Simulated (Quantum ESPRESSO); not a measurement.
# MgS: electron bands

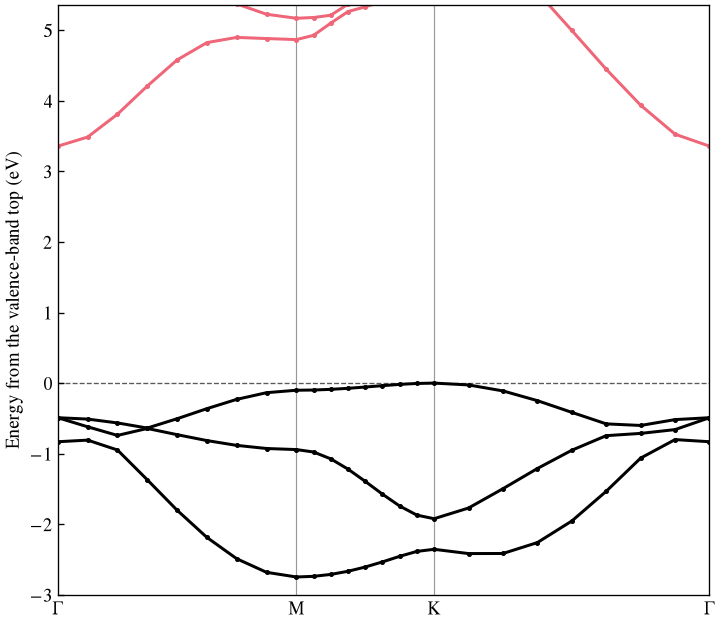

A single layer of MgS with a hexagonal cell, flat, with a = 4.099 Å in the plane. The plot shows bands taken from a PBE calculation by Quantum ESPRESSO (a plane-wave cutoff of 1034 eV). Dots are the computed points. Zero is the top of the valence band.

On the lines shown, the highest filled state is at K, the lowest empty one at Γ. The gap between them is 3.36 eV and indirect; the smallest vertical gap is 3.85 eV, at Γ. The top valence bands (3 of them) reach down to −2.7 eV. PBE as a rule gives too small a gap, so the measured one is probably larger.

Measured cost of this study's runs, whether or not they are used above (Quantum ESPRESSO's pw.x, PBE, MgS, 2 atoms, cutoff 76 Ry), all on 4 MPI ranks of Arm Neoverse N1, shared host:

| run | k-mesh | wall time |
| --- | --- | --- |
| SCF | 9×9×1 | 22 s |
| bands at fixed density | – | 20 s |

Each time is that of one step. Some steps read the files of earlier runs, which need not all be listed here.

[This study's Quantum ESPRESSO runs used version 7.5.]
